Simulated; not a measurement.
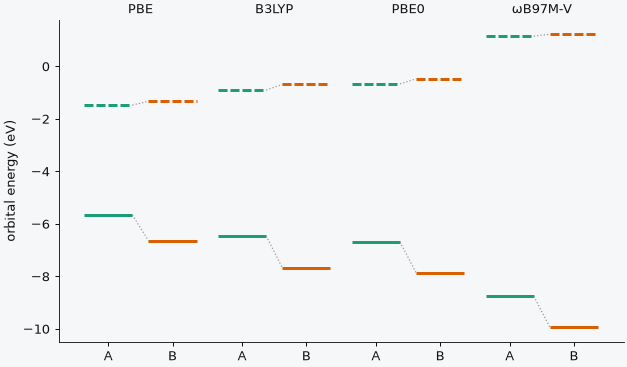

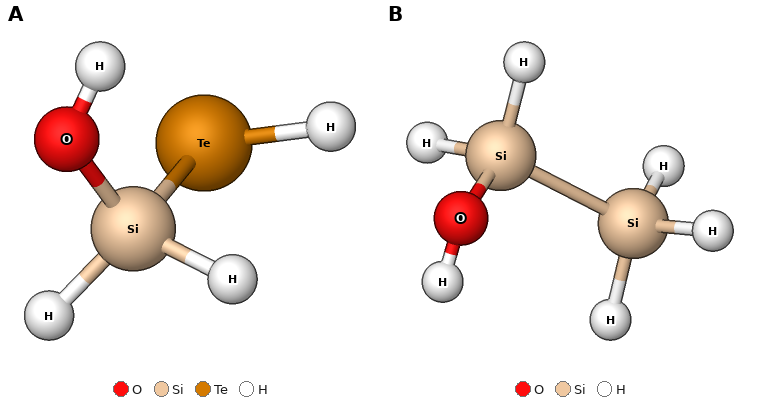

One change: A, SiH₄TeO (SMILES O[SiH2][TeH]), becomes B, Si₂H₆O (SMILES O[SiH2][SiH3]). TeH on Si is replaced by SiH₃. HOMO (solid) and LUMO (dashed) computed in def2-TZVPP at PBE0-D4/def2-TZVP geometries, both minima by their frequencies, gas phase. Empty levels above zero depend strongly on the basis.

What does the change do to HOMO and LUMO?

PBE: the HOMO falls by 0.98 eV, the LUMO rises by 0.14 eV, and the separation goes from 4.18 to 5.30 eV. B3LYP: the HOMO falls by 1.21 eV, the LUMO rises by 0.22 eV, and the separation goes from 5.55 to 6.98 eV. PBE0: the HOMO falls by 1.18 eV, the LUMO rises by 0.19 eV, and the separation goes from 6.02 to 7.39 eV. ωB97M-V: the HOMO falls by 1.18 eV, the LUMO rises by 0.07 eV, and the separation goes from 9.91 to 11.16 eV.

Do the functionals agree on the effect?

They agree on the direction for both levels; the HOMO shift lies between −1.21 and −0.98 eV and the LUMO shift between 0.07 and 0.22 eV, while the separations themselves differ by up to 5.9 eV between functionals.

Known limits of this run: core potentials past krypton; spin-orbit coupling is left out, and with Te it can shift these values.
